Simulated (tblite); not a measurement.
## C7H12Ge: geometry relaxation

The run: geometry relaxation of C7H12Ge. Method and program: GFN2-xTB geometry optimisation, gas phase (tblite 0.8.0).

It belongs to a series of runs on one base structure; here: constitutional isomer.

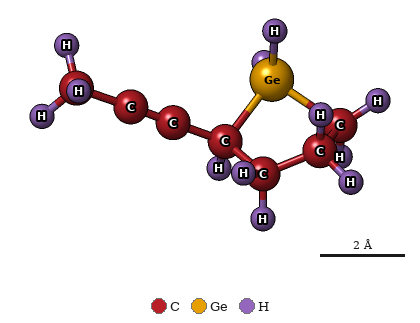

**Figure 1.** The input geometry (ball-and-stick view, seen at a tilt). Sticks mark near contacts.

### Key numbers

- outcome: converged
- total energy: −624.7342 eV
- hardware: 1 CPU thread, shared host
- wall time: 3.4 s
- peak memory: 0.18 GiB

### Input file
```
{"job": {"kind": "relax", "xc": "GFN2-xTB", "basis": "xTB"}, "charge": 0, "multiplicity": 1}
C      3.910500     0.362900    -0.585800
C      2.490400     0.121000    -0.188100
C      1.376800    -0.089900     0.147600
C      0.012200    -0.337900     0.544300
C     -0.780300    -1.219500    -0.350800
C     -2.030700    -0.622000    -0.834500
C     -2.681800     0.257700     0.209200
Ge    -1.041400     1.291000     0.614400
H      4.050600     0.079700    -1.628500
H      4.165500     1.420400    -0.356400
H      4.586400    -0.276600     0.026200
H     -0.077100    -0.783900     1.575800
H     -0.137200    -1.433400    -1.244400
H     -0.935100    -2.206600     0.130200
H     -1.838900     0.069200    -1.703100
H     -2.766700    -1.378600    -1.156400
H     -2.910700    -0.302600     1.149300
H     -3.495900     0.873200    -0.152800
H     -1.089900     1.966700     1.977500
H     -0.811800     2.219700    -0.586600
```

The first line tells a small driver script what to run in tblite; the rest is the geometry in Å.

Run as:
```bash
OMP_NUM_THREADS=1 python <driver script> task.json out
```

### What the program printed
```
step      E/eV     max force
  0    -624.00228    3.442
  1    -624.12556    6.504
  2    -624.31791    1.983
  3    -624.39915    0.481
  4    -624.43151    0.420
  5    -624.47377    0.398
  6    -624.49011    0.331
  7    -624.50757    0.251
  8    -624.51586    0.226
  9    -624.52381    0.215
 10    -624.53084    0.197
 11    -624.53681    0.153
 12    -624.54062    0.126
 13    -624.54318    0.116
 14    -624.54502    0.078
 15    -624.54621    0.088
 16    -624.54684    0.084
 17    -624.54738    0.077
 18    -624.54816    0.075
 19    -624.54923    0.083
 20    -624.55053    0.087
 21    -624.55196    0.084
 22    -624.55363    0.088
 23    -624.55572    0.131
 24    -624.55825    0.153
 25    -624.56101    0.125
 26    -624.56360    0.120
 27    -624.56578    0.118
 28    -624.56764    0.117
 29    -624.56927    0.094
 30    -624.57074    0.084
 31    -624.57205    0.076
 32    -624.57321    0.088
 33    -624.57428    0.089
 34    -624.57532    0.085
 35    -624.57632    0.084
 36    -624.57722    0.060
 37    -624.57809    0.077
 38    -624.57912    0.081
 39    -624.58052    0.102
 40    -624.58230    0.096
 41    -624.58420    0.119
 42    -624.58615    0.141
 43    -624.58820    0.122
 44    -624.59056    0.107
 45    -624.59353    0.114
 46    -624.59716    0.164
 47    -624.60147    0.235
 48    -624.60398    0.280
 49    -624.61150    0.229
 50    -624.61771    0.167
 51    -624.62724    0.172
 52    -624.62939    0.145
 53    -624.63277    0.162
 54    -624.63848    0.131
 55    -624.64126    0.135
 56    -624.64520    0.148
 57    -624.64885    0.166
 58    -624.65516    0.175
 59    -624.66098    0.174
 60    -624.66680    0.239
 61    -624.67155    0.187
 62    -624.67702    0.180
 63    -624.68151    0.155
 64    -624.68664    0.139
 65    -624.68968    0.104
 66    -624.69167    0.100
 67    -624.69330    0.093
 68    -624.69504    0.100
 69    -624.69690    0.127
 70    -624.69860    0.109
 71    -624.70014    0.135
 72    -624.70195    0.131
 73    -624.70428    0.128
 74    -624.70662    0.165
 75    -624.70922    0.136
 76    -624.71181    0.148
 77    -624.71426    0.148
 78    -624.71685    0.162
 79    -624.71954    0.142
 80    -624.72182    0.129
 81    -624.72328    0.098
 82    -624.72432    0.084
 83    -624.72519    0.079
 84    -624.72595    0.070
 85    -624.72660    0.067
 86    -624.72715    0.070
 87    -624.72771    0.058
 88    -624.72828    0.061
 89    -624.72878    0.063
 90    -624.72919    0.057
 91    -624.72959    0.049
 92    -624.73004    0.061
 93    -624.73053    0.075
 94    -624.73087    0.034
 95    -624.73107    0.035
 96    -624.73121    0.026
 97    -624.73137    0.048
 98    -624.73157    0.039
 99    -624.73171    0.034
100    -624.73181    0.022
101    -624.73189    0.022
102    -624.73197    0.029
103    -624.73205    0.021
104    -624.73214    0.022
105    -624.73224    0.040
106    -624.73235    0.027
107    -624.73246    0.025
108    -624.73258    0.026
109    -624.73272    0.029
110    -624.73290    0.030
111    -624.73307    0.029
112    -624.73318    0.018
113    -624.73324    0.022
114    -624.73330    0.022
115    -624.73336    0.020
116    -624.73343    0.021
117    -624.73351    0.021
118    -624.73359    0.025
119    -624.73364    0.024
120    -624.73368    0.017
121    -624.73373    0.017
122    -624.73379    0.024
123    -624.73386    0.026
124    -624.73393    0.023
125    -624.73399    0.022
126    -624.73404    0.018
127    -624.73409    0.022
128    -624.73413    0.017
129    -624.73415    0.010
```

### Trajectory as extended XYZ (Å, eV, eV/Å), 5 of the 130 frames kept, from step=0 to step=129
```
20
Properties=species:S:1:pos:R:3:forces:R:3 step=0 energy=-624.00228
C     3.9105    0.3629   -0.5858   -0.7340  -0.1780   1.0620
C     2.4904    0.1210   -0.1881    3.2830   0.4800  -0.9160
C     1.3768   -0.0899    0.1476   -1.7690  -0.7580   0.7710
C     0.0122   -0.3379    0.5443    0.5150   0.3870   1.7270
C    -0.7803   -1.2195   -0.3508    1.6140  -2.3770  -1.4680
C    -2.0307   -0.6220   -0.8345   -2.3740   0.7190  -1.3790
C    -2.6818    0.2577    0.2092    0.8440   0.3040   1.3230
Ge   -1.0414    1.2910    0.6144   -0.8060   1.3020   0.2180
H     4.0506    0.0797   -1.6285   -0.0190   0.3600   0.0680
H     4.1655    1.4204   -0.3564   -0.1440  -0.6600  -0.4880
H     4.5864   -0.2766    0.0262   -0.5140   0.3350  -0.3020
H    -0.0771   -0.7839    1.5758    0.6650   0.4340  -0.5540
H    -0.1372   -1.4334   -1.2444   -0.4280  -0.1180   0.4210
H    -0.9351   -2.2066    0.1302   -0.1530   0.3980  -0.1690
H    -1.8389    0.0692   -1.7031   -0.0290  -0.7550   0.4090
H    -2.7667   -1.3786   -1.1564    0.3910   0.0350  -0.2040
H    -2.9107   -0.3026    1.1493   -0.3920   0.3000  -0.8730
H    -3.4959    0.8732   -0.1528   -0.2780  -0.4140   0.0710
H    -1.0899    1.9667    1.9775    0.1990   0.2060  -0.2250
H    -0.8118    2.2197   -0.5866    0.1290  -0.0010   0.5080
20
Properties=species:S:1:pos:R:3:forces:R:3 step=32 energy=-624.57321
C     3.9225    0.3285   -0.6091    0.0130   0.0210  -0.0230
C     2.5382    0.1169   -0.2391    0.0050  -0.0090  -0.0020
C     1.3900   -0.0432    0.0700    0.0090   0.0050  -0.0060
C     0.0441   -0.2701    0.5383    0.0060  -0.0020   0.0160
C    -0.7641   -1.2662   -0.3316    0.0070   0.0150   0.0310
C    -2.0571   -0.6516   -0.8925    0.0470  -0.0130   0.0340
C    -2.6826    0.2941    0.1318   -0.0120  -0.0500  -0.0290
Ge   -1.1184    1.3500    0.7182   -0.0240  -0.0330   0.0020
H     4.0758    0.0921   -1.6612   -0.0120  -0.0090  -0.0340
H     4.1949    1.3696   -0.4400    0.0060   0.0390  -0.0100
H     4.5793   -0.3029   -0.0096   -0.0450  -0.0230   0.0080
H     0.1446   -0.6792    1.5519   -0.0340  -0.0520  -0.0020
H    -0.1465   -1.6236   -1.1585   -0.0090  -0.0030   0.0330
H    -1.0208   -2.1312    0.2841   -0.0190   0.0030  -0.0230
H    -1.8277   -0.0848   -1.8015    0.0240  -0.0390   0.0640
H    -2.7496   -1.4545   -1.1623    0.0300   0.0710  -0.0420
H    -3.0680   -0.2753    0.9799   -0.0300   0.0010  -0.0060
H    -3.5123    0.8509   -0.2982    0.0280   0.0130  -0.0050
H    -1.1821    1.9053    2.1172    0.0010   0.0310   0.0160
H    -0.7653    2.4858   -0.2003    0.0070   0.0350  -0.0210
20
Properties=species:S:1:pos:R:3:forces:R:3 step=64 energy=-624.68664
C     3.6805    0.3579   -0.9412   -0.0230  -0.0190   0.0310
C     2.3799    0.1616   -0.3364   -0.0480   0.0430  -0.0320
C     1.3093   -0.0046    0.1783   -0.1220  -0.0660   0.0110
C     0.0523   -0.3120    0.8235   -0.0110  -0.0390   0.1160
C    -0.7880   -1.3332    0.0349    0.0610  -0.0590   0.0280
C    -1.6589   -0.5935   -0.9785   -0.0050  -0.0120   0.0810
C    -2.5504    0.3616   -0.1871   -0.0110  -0.0100   0.0520
Ge   -1.2161    1.2353    0.9907    0.0430   0.1090  -0.0150
H     3.6501    0.0945   -1.9973   -0.0090  -0.0200  -0.0350
H     3.9963    1.3959   -0.8484   -0.0080   0.0320   0.0240
H     4.4037   -0.2813   -0.4358    0.0800   0.0080  -0.0290
H     0.2875   -0.7208    1.8125    0.0210  -0.0040   0.0020
H    -0.1452   -2.0727   -0.4473    0.0100   0.0400  -0.0540
H    -1.4359   -1.8638    0.7416    0.0050   0.0150  -0.0840
H    -1.0069   -0.0161   -1.6404   -0.0310  -0.0670  -0.0500
H    -2.2411   -1.2937   -1.5827    0.0110   0.0310   0.0240
H    -3.2717   -0.2125    0.4011    0.0270   0.0700  -0.0340
H    -3.1108    1.0473   -0.8184    0.0360  -0.0300  -0.0810
H    -1.6706    1.5402    2.3974   -0.0090   0.0000   0.0160
H    -0.6691    2.5207    0.4209   -0.0170  -0.0190   0.0290
20
Properties=species:S:1:pos:R:3:forces:R:3 step=97 energy=-624.73137
C     3.4756    0.4119   -1.0750   -0.0010   0.0050   0.0040
C     2.2593    0.1679   -0.3270   -0.0420  -0.0140   0.0180
C     1.2631   -0.0501    0.3058    0.0310  -0.0090  -0.0280
C     0.0344   -0.3762    0.9938   -0.0050  -0.0010   0.0130
C    -0.7870   -1.3829    0.1741    0.0070  -0.0050  -0.0010
C    -1.4869   -0.6381   -0.9590   -0.0090   0.0000  -0.0130
C    -2.3509    0.4714   -0.3593    0.0050  -0.0240  -0.0020
Ge   -1.2059    1.1987    1.0903    0.0230   0.0170  -0.0120
H     3.3254    0.1445   -2.1213    0.0020   0.0000  -0.0020
H     3.7539    1.4642   -1.0189   -0.0070   0.0070   0.0140
H     4.2901   -0.1907   -0.6720    0.0010   0.0080   0.0000
H     0.2770   -0.7894    1.9767    0.0130   0.0050  -0.0010
H    -0.1432   -2.1713   -0.2207    0.0040  -0.0170  -0.0080
H    -1.5399   -1.8453    0.8181   -0.0090   0.0030   0.0130
H    -0.7248   -0.1973   -1.6064    0.0060  -0.0090   0.0060
H    -2.0855   -1.3263   -1.5596   -0.0100   0.0050  -0.0070
H    -3.2645    0.0470    0.0603    0.0010   0.0100   0.0020
H    -2.6423    1.1980   -1.1149   -0.0010   0.0150   0.0070
H    -1.9151    1.3609    2.4152    0.0050   0.0050  -0.0050
H    -0.5379    2.5140    0.7870   -0.0130  -0.0010   0.0030
20
Properties=species:S:1:pos:R:3:forces:R:3 step=129 energy=-624.73415
C     3.4714    0.4496   -1.0639    0.0040  -0.0010  -0.0020
C     2.2551    0.1540   -0.3352    0.0040   0.0040  -0.0040
C     1.2604   -0.0964    0.2869   -0.0030   0.0020   0.0020
C     0.0347   -0.4093    0.9853   -0.0010   0.0040   0.0010
C    -0.8161   -1.4063    0.1848   -0.0030   0.0000   0.0060
C    -1.5046   -0.6599   -0.9552    0.0010  -0.0020   0.0020
C    -2.3330    0.4829   -0.3679    0.0000   0.0020  -0.0020
Ge   -1.1683    1.1955    1.0732    0.0020   0.0010   0.0010
H     3.3452    0.2003   -2.1178   -0.0020   0.0000   0.0010
H     3.7110    1.5099   -0.9796   -0.0010  -0.0020   0.0010
H     4.3013   -0.1323   -0.6623    0.0030   0.0010   0.0010
H     0.2821   -0.8174    1.9690    0.0020   0.0010  -0.0010
H    -0.1968   -2.2188   -0.2012   -0.0030  -0.0020  -0.0050
H    -1.5764   -1.8362    0.8431   -0.0060  -0.0070  -0.0030
H    -0.7339   -0.2517   -1.6133    0.0030  -0.0010  -0.0040
H    -2.1280   -1.3382   -1.5416    0.0020  -0.0040  -0.0010
H    -3.2605    0.0948    0.0559    0.0000  -0.0030   0.0030
H    -2.6010    1.2111   -1.1309    0.0010   0.0050   0.0030
H    -1.8710    1.3840    2.3978   -0.0040   0.0030   0.0030
H    -0.4766    2.4953    0.7600    0.0000  -0.0020  -0.0010
```

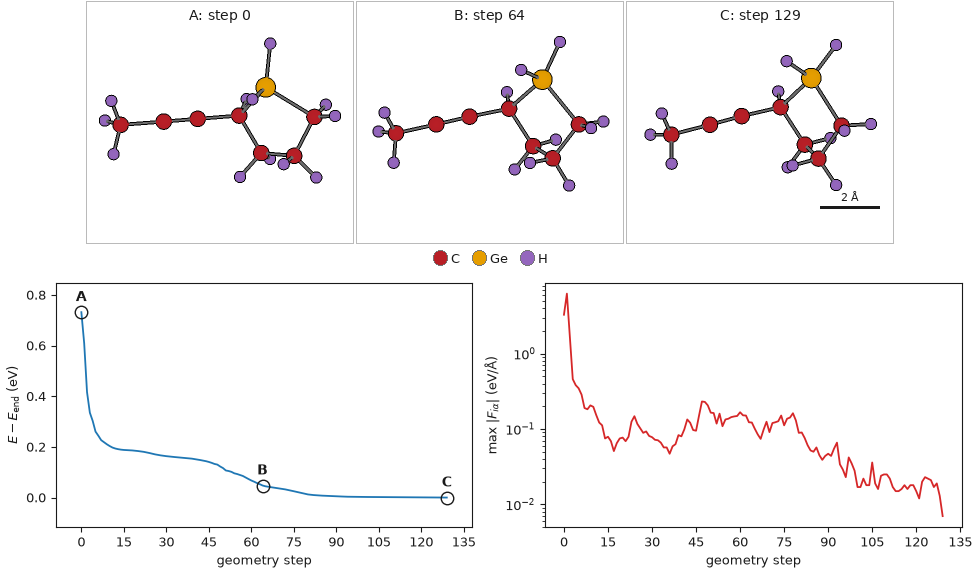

**Figure 2.** Frames of the relaxation (ball-and-stick view, seen at a tilt) above the curves, on which the letters mark them (steps are counted from 0).

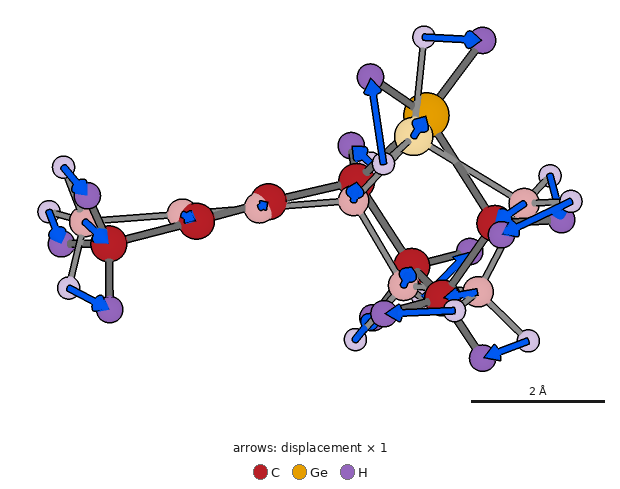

**Figure 3.** Start (faint) and end (solid) with the displacements as blue arrows, at true length (ball-and-stick view, seen at a tilt). The two geometries are laid on each other by the best rigid fit. H20 moves most after the best rigid fit: 1.47 Å. Largest moves by element: H 1.47 Å, C 0.72 Å, Ge 0.52 Å. Among the contacts that change: C4–Ge8 1.941 → 2.008 Å, C5–C6 1.468 → 1.527 Å, C4–C5 1.485 → 1.536 Å, C1–C2 1.494 → 1.448 Å. Among the angles that change: C7–Ge8–H20 106.2° → 115.4°, H19–Ge8–H20 115.9° → 106.8°, Ge8–C4–H12 104.8° → 113.2°. Over 129 geometry steps the energy falls by 0.732 eV. The largest force component goes from 3.3 to 0.007 eV/Å. (Atoms are counted from 1 in the order of the input.)

Hardware used: one thread of Intel Xeon at 2.5 GHz. The machine was shared with other jobs.
